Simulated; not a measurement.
**Run report: AlH3O2, molecular dynamics (part 1 of 4)**

- system: AlH3O2
- method: RKS PBE0/def2-SVP

It belongs to a series of runs on one base structure; here: dynamics from the start. Figures and captions count atoms from 1; the log counts them from 0 in places.

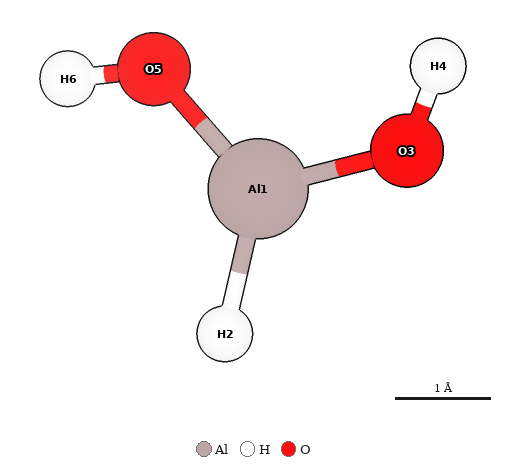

**Figure 1.** The structure as given in the input (ball-and-stick view, seen at a tilt; atoms are numbered from 1 in the order of the input). Sticks mark near contacts. Bond lengths as drawn: Al–H 1.57 Å, Al–O 1.70 Å and H–O 0.96 Å.

Key numbers:

- outcome: finished
- mean temperature over the second half: 229 K
- trajectory: 300 steps, 150 fs
- ensemble: nvt_langevin
- temperature in the input: 300.0 K
- time step: 0.5 fs
- potential energy (last step): −10729.5753 eV
- mean-field energy (last step): −10729.5753 eV
- largest force (length of the vector) (last step): 1.388 eV/Å
- hardware: 1 thread of Arm Neoverse V1, 24 GiB of memory available, shared host
- wall time: 6.4 min
- peak memory: 0.1 GiB

Remarks:

So short a trajectory is not equilibrated. The logged temperature at the start can lie below the typed one, since it is counted over all degrees of freedom.

The input:
```yaml
crystal:
  periodic: [false, false, false]
  atoms:
    - { symbol: Al, position_ang: [0.028314, -0.191392, 0.087831] }
    - { symbol: H, position_ang: [-0.107859, 0.198932, 1.606782] }
    - { symbol: O, position_ang: [1.592197, -0.320729, -0.556178] }
    - { symbol: H, position_ang: [1.800189, -0.550741, -1.462964] }
    - { symbol: O, position_ang: [-1.299121, -0.488154, -0.934463] }
    - { symbol: H, position_ang: [-2.22352, -0.446516, -0.687408] }
basis:
  gaussian: { orbitals: def2-SVP }
hamiltonian:
  xc: pbe0
md:
  timestep: 0.5
  n_steps: 300
  ensemble: nvt_langevin
  temperature: 300.0
  initial_velocities: maxwell_boltzmann
  seed: 237435
  friction: 0.01
  masses: [{ species: H, mass: 3.016 }]
```

Run as:
```bash
dft run input.yaml --threads 1 --pin off --max-ram 2048MiB --backend cpu --events-out ev --progress --plain --runs-dir out
```

Log:
```
Engine: dft, aarch64-unknown-linux-gnu
Functional definition: PBE0
  parameter a = 0.25
  parameter kappa = 0.804
  parameter beta = 0.06672455060314922
  exchange = (1 - a)*pbe_x(kappa = kappa, mu = beta*pi^2/3) + a*exact_x
  correlation = pbe_c(beta = beta)
610 factors; integrals over basis functions are off by at most 5.0e-4 eV
mean field evaluation 1: about -10721.1001 eV, gradient 7.0e1 eV
mean field evaluation 2: about -10704.3030 eV, gradient 1.2e2 eV
mean field evaluation 4: about -10729.6253 eV, gradient 1.0e0 eV
mean field evaluation 8: about -10729.6260 eV, gradient 3.0e-2 eV
mean field -10729.62596199 eV, -394.3064813015 hartree, gradient 4.8e-5 eV, S^2 0.000000; 0 other end points of the search recorded, 0 dependent functions left out
the calculation of the forces begins
reference -10729.62598826 eV, -394.3064822667 hartree; 16, 16 occupied and 45, 45 virtual orbitals, 610 factors
md step     0: t =     0.00 fs  T =   250.0 K  F+E_penalty+E_count = -10729.62596199 eV  E_kin = 0.193890 eV  (21 SCF iters)
these checks for a lower state are left out or cut short: starts, cluster_reference, orbital_swaps, neighbouring_geometries, increment
610 factors; integrals over basis functions are off by at most 4.9e-4 eV
mean field evaluation 16: about -10729.6253 eV, gradient 2.2e-2 eV
mean field -10729.62534865 eV, -394.3064587614 hartree, gradient 2.2e-5 eV, S^2 0.000000; 0 other end points of the search recorded, 0 dependent functions left out
the calculation of the forces begins
reference -10729.62537489 eV, -394.3064597261 hartree; 16, 16 occupied and 45, 45 virtual orbitals, 610 factors
md step     1: t =     0.50 fs  T =   245.0 K  F+E_penalty+E_count = -10729.62534865 eV  E_kin = 0.190007 eV  (23 SCF iters)
[... from here on the SCF iterations and repeated set-up lines of each step are left out, up to the last step ...]
md step     2: t =     1.00 fs  T =   229.7 K  F+E_penalty+E_count = -10729.62349132 eV  E_kin = 0.178138 eV  (23 SCF iters)
md step     3: t =     1.50 fs  T =   241.0 K  F+E_penalty+E_count = -10729.62044145 eV  E_kin = 0.186933 eV  (23 SCF iters)
md step     4: t =     2.00 fs  T =   231.5 K  F+E_penalty+E_count = -10729.61654532 eV  E_kin = 0.179550 eV  (23 SCF iters)
md step     5: t =     2.50 fs  T =   231.4 K  F+E_penalty+E_count = -10729.61204484 eV  E_kin = 0.179435 eV  (23 SCF iters)
md step     6: t =     3.00 fs  T =   234.1 K  F+E_penalty+E_count = -10729.60670961 eV  E_kin = 0.181569 eV  (23 SCF iters)
md step     7: t =     3.50 fs  T =   225.2 K  F+E_penalty+E_count = -10729.60048262 eV  E_kin = 0.174657 eV  (23 SCF iters)
md step     8: t =     4.00 fs  T =   212.3 K  F+E_penalty+E_count = -10729.59359363 eV  E_kin = 0.164678 eV  (23 SCF iters)
md step     9: t =     4.50 fs  T =   212.4 K  F+E_penalty+E_count = -10729.58625857 eV  E_kin = 0.164704 eV  (23 SCF iters)
md step    10: t =     5.00 fs  T =   224.6 K  F+E_penalty+E_count = -10729.57847953 eV  E_kin = 0.174224 eV  (23 SCF iters)
md step    11: t =     5.50 fs  T =   212.3 K  F+E_penalty+E_count = -10729.57033005 eV  E_kin = 0.164649 eV  (23 SCF iters)
md step    12: t =     6.00 fs  T =   190.6 K  F+E_penalty+E_count = -10729.56261870 eV  E_kin = 0.147823 eV  (23 SCF iters)
md step    13: t =     6.50 fs  T =   165.2 K  F+E_penalty+E_count = -10729.55542881 eV  E_kin = 0.128105 eV  (23 SCF iters)
md step    14: t =     7.00 fs  T =   163.2 K  F+E_penalty+E_count = -10729.54830068 eV  E_kin = 0.126541 eV  (23 SCF iters)
md step    15: t =     7.50 fs  T =   158.0 K  F+E_penalty+E_count = -10729.54148304 eV  E_kin = 0.122525 eV  (23 SCF iters)
md step    16: t =     8.00 fs  T =   162.2 K  F+E_penalty+E_count = -10729.53543435 eV  E_kin = 0.125778 eV  (23 SCF iters)
md step    17: t =     8.50 fs  T =   154.2 K  F+E_penalty+E_count = -10729.53041340 eV  E_kin = 0.119602 eV  (23 SCF iters)
md step    18: t =     9.00 fs  T =   147.4 K  F+E_penalty+E_count = -10729.52647897 eV  E_kin = 0.114306 eV  (22 SCF iters)
md step    19: t =     9.50 fs  T =   149.2 K  F+E_penalty+E_count = -10729.52380685 eV  E_kin = 0.115679 eV  (23 SCF iters)
md step    20: t =    10.00 fs  T =   158.2 K  F+E_penalty+E_count = -10729.52202206 eV  E_kin = 0.122695 eV  (23 SCF iters)
md step    21: t =    10.50 fs  T =   142.9 K  F+E_penalty+E_count = -10729.52106237 eV  E_kin = 0.110826 eV  (23 SCF iters)
md step    22: t =    11.00 fs  T =   158.1 K  F+E_penalty+E_count = -10729.52125575 eV  E_kin = 0.122585 eV  (23 SCF iters)
md step    23: t =    11.50 fs  T =   158.7 K  F+E_penalty+E_count = -10729.52180848 eV  E_kin = 0.123059 eV  (23 SCF iters)
md step    24: t =    12.00 fs  T =   152.1 K  F+E_penalty+E_count = -10729.52189585 eV  E_kin = 0.117988 eV  (23 SCF iters)
md step    25: t =    12.50 fs  T =   169.1 K  F+E_penalty+E_count = -10729.52179158 eV  E_kin = 0.131148 eV  (23 SCF iters)
md step    26: t =    13.00 fs  T =   177.0 K  F+E_penalty+E_count = -10729.52205692 eV  E_kin = 0.137298 eV  (21 SCF iters)
md step    27: t =    13.50 fs  T =   185.5 K  F+E_penalty+E_count = -10729.52262693 eV  E_kin = 0.143889 eV  (23 SCF iters)
md step    28: t =    14.00 fs  T =   196.0 K  F+E_penalty+E_count = -10729.52339730 eV  E_kin = 0.151997 eV  (23 SCF iters)
md step    29: t =    14.50 fs  T =   189.0 K  F+E_penalty+E_count = -10729.52500070 eV  E_kin = 0.146606 eV  (23 SCF iters)
md step    30: t =    15.00 fs  T =   194.4 K  F+E_penalty+E_count = -10729.52644727 eV  E_kin = 0.150778 eV  (23 SCF iters)
md step    31: t =    15.50 fs  T =   201.9 K  F+E_penalty+E_count = -10729.52730146 eV  E_kin = 0.156597 eV  (23 SCF iters)
md step    32: t =    16.00 fs  T =   197.2 K  F+E_penalty+E_count = -10729.52764073 eV  E_kin = 0.152921 eV  (23 SCF iters)
md step    33: t =    16.50 fs  T =   185.2 K  F+E_penalty+E_count = -10729.52708001 eV  E_kin = 0.143627 eV  (23 SCF iters)
md step    34: t =    17.00 fs  T =   187.6 K  F+E_penalty+E_count = -10729.52557578 eV  E_kin = 0.145529 eV  (23 SCF iters)
md step    35: t =    17.50 fs  T =   175.9 K  F+E_penalty+E_count = -10729.52302211 eV  E_kin = 0.136428 eV  (23 SCF iters)
md step    36: t =    18.00 fs  T =   204.6 K  F+E_penalty+E_count = -10729.51884860 eV  E_kin = 0.158688 eV  (23 SCF iters)
md step    37: t =    18.50 fs  T =   195.9 K  F+E_penalty+E_count = -10729.51330067 eV  E_kin = 0.151969 eV  (23 SCF iters)
md step    38: t =    19.00 fs  T =   201.8 K  F+E_penalty+E_count = -10729.50733362 eV  E_kin = 0.156541 eV  (22 SCF iters)
md step    39: t =    19.50 fs  T =   188.3 K  F+E_penalty+E_count = -10729.50132429 eV  E_kin = 0.146071 eV  (23 SCF iters)
md step    40: t =    20.00 fs  T =   167.7 K  F+E_penalty+E_count = -10729.49651891 eV  E_kin = 0.130083 eV  (23 SCF iters)
md step    41: t =    20.50 fs  T =   136.2 K  F+E_penalty+E_count = -10729.49388301 eV  E_kin = 0.105629 eV  (23 SCF iters)
md step    42: t =    21.00 fs  T =   125.3 K  F+E_penalty+E_count = -10729.49332683 eV  E_kin = 0.097212 eV  (21 SCF iters)
md step    43: t =    21.50 fs  T =   127.6 K  F+E_penalty+E_count = -10729.49414172 eV  E_kin = 0.098972 eV  (21 SCF iters)
md step    44: t =    22.00 fs  T =   130.3 K  F+E_penalty+E_count = -10729.49622343 eV  E_kin = 0.101083 eV  (21 SCF iters)
md step    45: t =    22.50 fs  T =   138.5 K  F+E_penalty+E_count = -10729.49942039 eV  E_kin = 0.107419 eV  (23 SCF iters)
md step    46: t =    23.00 fs  T =   152.1 K  F+E_penalty+E_count = -10729.50381143 eV  E_kin = 0.117971 eV  (23 SCF iters)
md step    47: t =    23.50 fs  T =   163.9 K  F+E_penalty+E_count = -10729.50950945 eV  E_kin = 0.127147 eV  (23 SCF iters)
md step    48: t =    24.00 fs  T =   147.7 K  F+E_penalty+E_count = -10729.51531265 eV  E_kin = 0.114520 eV  (23 SCF iters)
md step    49: t =    24.50 fs  T =   139.9 K  F+E_penalty+E_count = -10729.51991896 eV  E_kin = 0.108506 eV  (23 SCF iters)
md step    50: t =    25.00 fs  T =   133.8 K  F+E_penalty+E_count = -10729.52266151 eV  E_kin = 0.103789 eV  (23 SCF iters)
md step    51: t =    25.50 fs  T =   125.3 K  F+E_penalty+E_count = -10729.52335438 eV  E_kin = 0.097158 eV  (23 SCF iters)
md step    52: t =    26.00 fs  T =   128.0 K  F+E_penalty+E_count = -10729.52177859 eV  E_kin = 0.099274 eV  (23 SCF iters)
md step    53: t =    26.50 fs  T =   117.2 K  F+E_penalty+E_count = -10729.51844690 eV  E_kin = 0.090933 eV  (23 SCF iters)
md step    54: t =    27.00 fs  T =   120.0 K  F+E_penalty+E_count = -10729.51507724 eV  E_kin = 0.093031 eV  (23 SCF iters)
md step    55: t =    27.50 fs  T =   114.5 K  F+E_penalty+E_count = -10729.51142100 eV  E_kin = 0.088825 eV  (23 SCF iters)
md step    56: t =    28.00 fs  T =   114.4 K  F+E_penalty+E_count = -10729.50819992 eV  E_kin = 0.088700 eV  (23 SCF iters)
md step    57: t =    28.50 fs  T =   109.4 K  F+E_penalty+E_count = -10729.50673178 eV  E_kin = 0.084814 eV  (21 SCF iters)
md step    58: t =    29.00 fs  T =   103.0 K  F+E_penalty+E_count = -10729.50793350 eV  E_kin = 0.079909 eV  (22 SCF iters)
md step    59: t =    29.50 fs  T =   105.4 K  F+E_penalty+E_count = -10729.51182342 eV  E_kin = 0.081740 eV  (23 SCF iters)
md step    60: t =    30.00 fs  T =   102.8 K  F+E_penalty+E_count = -10729.51757897 eV  E_kin = 0.079737 eV  (23 SCF iters)
md step    61: t =    30.50 fs  T =   125.8 K  F+E_penalty+E_count = -10729.52469732 eV  E_kin = 0.097528 eV  (23 SCF iters)
md step    62: t =    31.00 fs  T =   140.7 K  F+E_penalty+E_count = -10729.53135703 eV  E_kin = 0.109121 eV  (22 SCF iters)
md step    63: t =    31.50 fs  T =   145.5 K  F+E_penalty+E_count = -10729.53518590 eV  E_kin = 0.112807 eV  (23 SCF iters)
md step    64: t =    32.00 fs  T =   151.6 K  F+E_penalty+E_count = -10729.53570806 eV  E_kin = 0.117573 eV  (23 SCF iters)
md step    65: t =    32.50 fs  T =   162.3 K  F+E_penalty+E_count = -10729.53353651 eV  E_kin = 0.125860 eV  (23 SCF iters)
md step    66: t =    33.00 fs  T =   156.1 K  F+E_penalty+E_count = -10729.52903885 eV  E_kin = 0.121035 eV  (23 SCF iters)
md step    67: t =    33.50 fs  T =   148.9 K  F+E_penalty+E_count = -10729.52264302 eV  E_kin = 0.115452 eV  (23 SCF iters)
md step    68: t =    34.00 fs  T =   155.4 K  F+E_penalty+E_count = -10729.51680129 eV  E_kin = 0.120529 eV  (23 SCF iters)
md step    69: t =    34.50 fs  T =   135.0 K  F+E_penalty+E_count = -10729.51281705 eV  E_kin = 0.104704 eV  (23 SCF iters)
md step    70: t =    35.00 fs  T =   118.6 K  F+E_penalty+E_count = -10729.51118410 eV  E_kin = 0.091963 eV  (23 SCF iters)
md step    71: t =    35.50 fs  T =   111.9 K  F+E_penalty+E_count = -10729.51207341 eV  E_kin = 0.086803 eV  (23 SCF iters)
md step    72: t =    36.00 fs  T =   111.1 K  F+E_penalty+E_count = -10729.51482752 eV  E_kin = 0.086166 eV  (23 SCF iters)
md step    73: t =    36.50 fs  T =   107.2 K  F+E_penalty+E_count = -10729.51945111 eV  E_kin = 0.083162 eV  (23 SCF iters)
md step    74: t =    37.00 fs  T =   119.4 K  F+E_penalty+E_count = -10729.52599956 eV  E_kin = 0.092610 eV  (23 SCF iters)
md step    75: t =    37.50 fs  T =   130.2 K  F+E_penalty+E_count = -10729.53294451 eV  E_kin = 0.100981 eV  (23 SCF iters)
md step    76: t =    38.00 fs  T =   145.8 K  F+E_penalty+E_count = -10729.53988430 eV  E_kin = 0.113094 eV  (23 SCF iters)
md step    77: t =    38.50 fs  T =   152.0 K  F+E_penalty+E_count = -10729.54630442 eV  E_kin = 0.117870 eV  (23 SCF iters)
md step    78: t =    39.00 fs  T =   154.2 K  F+E_penalty+E_count = -10729.55052416 eV  E_kin = 0.119603 eV  (22 SCF iters)
md step    79: t =    39.50 fs  T =   146.0 K  F+E_penalty+E_count = -10729.55259013 eV  E_kin = 0.113245 eV  (23 SCF iters)
md step    80: t =    40.00 fs  T =   145.8 K  F+E_penalty+E_count = -10729.55364823 eV  E_kin = 0.113056 eV  (23 SCF iters)
md step    81: t =    40.50 fs  T =   159.2 K  F+E_penalty+E_count = -10729.55440530 eV  E_kin = 0.123507 eV  (23 SCF iters)
md step    82: t =    41.00 fs  T =   148.9 K  F+E_penalty+E_count = -10729.55492317 eV  E_kin = 0.115444 eV  (23 SCF iters)
md step    83: t =    41.50 fs  T =   148.8 K  F+E_penalty+E_count = -10729.55578007 eV  E_kin = 0.115430 eV  (23 SCF iters)
md step    84: t =    42.00 fs  T =   129.7 K  F+E_penalty+E_count = -10729.55650731 eV  E_kin = 0.100616 eV  (23 SCF iters)
md step    85: t =    42.50 fs  T =   114.9 K  F+E_penalty+E_count = -10729.55731733 eV  E_kin = 0.089116 eV  (23 SCF iters)
md step    86: t =    43.00 fs  T =   115.7 K  F+E_penalty+E_count = -10729.55906968 eV  E_kin = 0.089724 eV  (23 SCF iters)
md step    87: t =    43.50 fs  T =   123.3 K  F+E_penalty+E_count = -10729.56134199 eV  E_kin = 0.095623 eV  (23 SCF iters)
md step    88: t =    44.00 fs  T =   140.4 K  F+E_penalty+E_count = -10729.56355640 eV  E_kin = 0.108872 eV  (23 SCF iters)
md step    89: t =    44.50 fs  T =   137.2 K  F+E_penalty+E_count = -10729.56476679 eV  E_kin = 0.106427 eV  (23 SCF iters)
md step    90: t =    45.00 fs  T =   137.0 K  F+E_penalty+E_count = -10729.56476709 eV  E_kin = 0.106239 eV  (23 SCF iters)
md step    91: t =    45.50 fs  T =   146.9 K  F+E_penalty+E_count = -10729.56332906 eV  E_kin = 0.113921 eV  (23 SCF iters)
md step    92: t =    46.00 fs  T =   145.7 K  F+E_penalty+E_count = -10729.56000224 eV  E_kin = 0.112987 eV  (23 SCF iters)
md step    93: t =    46.50 fs  T =   136.6 K  F+E_penalty+E_count = -10729.55471745 eV  E_kin = 0.105961 eV  (23 SCF iters)
md step    94: t =    47.00 fs  T =   127.1 K  F+E_penalty+E_count = -10729.54848710 eV  E_kin = 0.098582 eV  (23 SCF iters)
md step    95: t =    47.50 fs  T =   121.0 K  F+E_penalty+E_count = -10729.54210022 eV  E_kin = 0.093824 eV  (23 SCF iters)
md step    96: t =    48.00 fs  T =   108.8 K  F+E_penalty+E_count = -10729.53619368 eV  E_kin = 0.084376 eV  (23 SCF iters)
md step    97: t =    48.50 fs  T =   106.9 K  F+E_penalty+E_count = -10729.53158905 eV  E_kin = 0.082904 eV  (23 SCF iters)
md step    98: t =    49.00 fs  T =   108.6 K  F+E_penalty+E_count = -10729.52841083 eV  E_kin = 0.084258 eV  (22 SCF iters)
md step    99: t =    49.50 fs  T =   110.0 K  F+E_penalty+E_count = -10729.52591177 eV  E_kin = 0.085273 eV  (23 SCF iters)
md step   100: t =    50.00 fs  T =   114.2 K  F+E_penalty+E_count = -10729.52446517 eV  E_kin = 0.088565 eV  (23 SCF iters)
md step   101: t =    50.50 fs  T =   126.9 K  F+E_penalty+E_count = -10729.52419952 eV  E_kin = 0.098408 eV  (23 SCF iters)
md step   102: t =    51.00 fs  T =   127.2 K  F+E_penalty+E_count = -10729.52464729 eV  E_kin = 0.098635 eV  (22 SCF iters)
md step   103: t =    51.50 fs  T =   123.1 K  F+E_penalty+E_count = -10729.52537874 eV  E_kin = 0.095475 eV  (23 SCF iters)
md step   104: t =    52.00 fs  T =   132.1 K  F+E_penalty+E_count = -10729.52565802 eV  E_kin = 0.102432 eV  (23 SCF iters)
md step   105: t =    52.50 fs  T =   126.3 K  F+E_penalty+E_count = -10729.52479599 eV  E_kin = 0.097987 eV  (23 SCF iters)
md step   106: t =    53.00 fs  T =   122.4 K  F+E_penalty+E_count = -10729.52294744 eV  E_kin = 0.094896 eV  (23 SCF iters)
md step   107: t =    53.50 fs  T =   122.9 K  F+E_penalty+E_count = -10729.52077562 eV  E_kin = 0.095345 eV  (23 SCF iters)
md step   108: t =    54.00 fs  T =   122.0 K  F+E_penalty+E_count = -10729.51836021 eV  E_kin = 0.094634 eV  (23 SCF iters)
md step   109: t =    54.50 fs  T =   112.4 K  F+E_penalty+E_count = -10729.51650874 eV  E_kin = 0.087162 eV  (23 SCF iters)
md step   110: t =    55.00 fs  T =   119.8 K  F+E_penalty+E_count = -10729.51690068 eV  E_kin = 0.092942 eV  (21 SCF iters)
md step   111: t =    55.50 fs  T =   126.4 K  F+E_penalty+E_count = -10729.51918620 eV  E_kin = 0.098020 eV  (23 SCF iters)
md step   112: t =    56.00 fs  T =   141.5 K  F+E_penalty+E_count = -10729.52229078 eV  E_kin = 0.109753 eV  (23 SCF iters)
md step   113: t =    56.50 fs  T =   148.1 K  F+E_penalty+E_count = -10729.52577696 eV  E_kin = 0.114896 eV  (23 SCF iters)
md step   114: t =    57.00 fs  T =   155.1 K  F+E_penalty+E_count = -10729.52927515 eV  E_kin = 0.120276 eV  (23 SCF iters)
md step   115: t =    57.50 fs  T =   150.5 K  F+E_penalty+E_count = -10729.53197523 eV  E_kin = 0.116757 eV  (23 SCF iters)
md step   116: t =    58.00 fs  T =   148.0 K  F+E_penalty+E_count = -10729.53319902 eV  E_kin = 0.114759 eV  (23 SCF iters)
md step   117: t =    58.50 fs  T =   146.8 K  F+E_penalty+E_count = -10729.53332862 eV  E_kin = 0.113825 eV  (23 SCF iters)
md step   118: t =    59.00 fs  T =   149.7 K  F+E_penalty+E_count = -10729.53228822 eV  E_kin = 0.116106 eV  (22 SCF iters)
md step   119: t =    59.50 fs  T =   136.9 K  F+E_penalty+E_count = -10729.53025238 eV  E_kin = 0.106173 eV  (23 SCF iters)
md step   120: t =    60.00 fs  T =   146.1 K  F+E_penalty+E_count = -10729.52844578 eV  E_kin = 0.113271 eV  (23 SCF iters)
md step   121: t =    60.50 fs  T =   144.2 K  F+E_penalty+E_count = -10729.52755659 eV  E_kin = 0.111874 eV  (23 SCF iters)
md step   122: t =    61.00 fs  T =   156.5 K  F+E_penalty+E_count = -10729.52899937 eV  E_kin = 0.121394 eV  (22 SCF iters)
md step   123: t =    61.50 fs  T =   147.6 K  F+E_penalty+E_count = -10729.53293179 eV  E_kin = 0.114466 eV  (23 SCF iters)
md step   124: t =    62.00 fs  T =   159.2 K  F+E_penalty+E_count = -10729.53740064 eV  E_kin = 0.123485 eV  (23 SCF iters)
md step   125: t =    62.50 fs  T =   168.5 K  F+E_penalty+E_count = -10729.54224304 eV  E_kin = 0.130670 eV  (23 SCF iters)
md step   126: t =    63.00 fs  T =   176.1 K  F+E_penalty+E_count = -10729.54789237 eV  E_kin = 0.136613 eV  (23 SCF iters)
md step   127: t =    63.50 fs  T =   186.0 K  F+E_penalty+E_count = -10729.55407747 eV  E_kin = 0.144268 eV  (23 SCF iters)
md step   128: t =    64.00 fs  T =   191.9 K  F+E_penalty+E_count = -10729.55944208 eV  E_kin = 0.148856 eV  (23 SCF iters)
md step   129: t =    64.50 fs  T =   199.1 K  F+E_penalty+E_count = -10729.56298575 eV  E_kin = 0.154426 eV  (23 SCF iters)
md step   130: t =    65.00 fs  T =   192.4 K  F+E_penalty+E_count = -10729.56471018 eV  E_kin = 0.149245 eV  (24 SCF iters)
md step   131: t =    65.50 fs  T =   196.2 K  F+E_penalty+E_count = -10729.56463624 eV  E_kin = 0.152127 eV  (23 SCF iters)
md step   132: t =    66.00 fs  T =   200.8 K  F+E_penalty+E_count = -10729.56264511 eV  E_kin = 0.155701 eV  (23 SCF iters)
md step   133: t =    66.50 fs  T =   180.8 K  F+E_penalty+E_count = -10729.55890162 eV  E_kin = 0.140258 eV  (23 SCF iters)
md step   134: t =    67.00 fs  T =   187.1 K  F+E_penalty+E_count = -10729.55510565 eV  E_kin = 0.145091 eV  (23 SCF iters)
md step   135: t =    67.50 fs  T =   190.3 K  F+E_penalty+E_count = -10729.55310899 eV  E_kin = 0.147589 eV  (23 SCF iters)
md step   136: t =    68.00 fs  T =   195.4 K  F+E_penalty+E_count = -10729.55268245 eV  E_kin = 0.151573 eV  (23 SCF iters)
md step   137: t =    68.50 fs  T =   212.3 K  F+E_penalty+E_count = -10729.55381253 eV  E_kin = 0.164667 eV  (23 SCF iters)
md step   138: t =    69.00 fs  T =   210.1 K  F+E_penalty+E_count = -10729.55618492 eV  E_kin = 0.162964 eV  (22 SCF iters)
```
